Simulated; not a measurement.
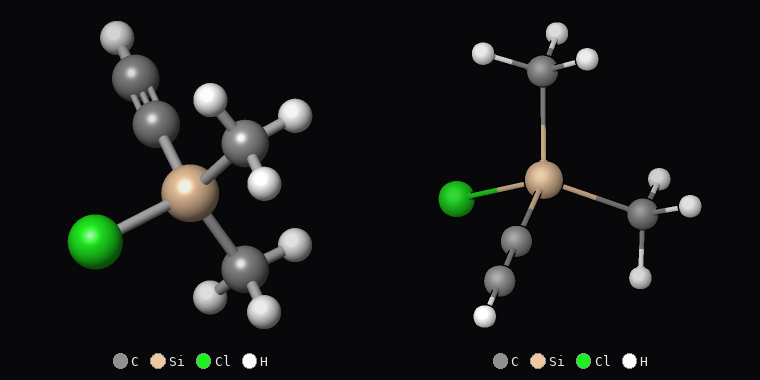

Two views of one molecule.

Computed geometry: PBE0-D4/def2-TZVP optimisation. No frequency run is at hand to confirm it as a minimum.

### Count the atoms of each element.

C4H7ClSi, 13 atoms: 4 carbon, 7 hydrogen, 1 chlorine and 1 silicon.

### Does it have rings?

It has no ring.

### Give a SMILES string for it.

C#C[Si](C)(C)Cl

### Which point group does it belong to?

Cs.

Run time: the PBE0-D4/def2-TZVP relaxation behind this (13 atoms in its input) took 12 s on one NVIDIA H100 GPU, with 2 threads of AMD EPYC 7R13. The host and GPU were shared, and the program was a development build.
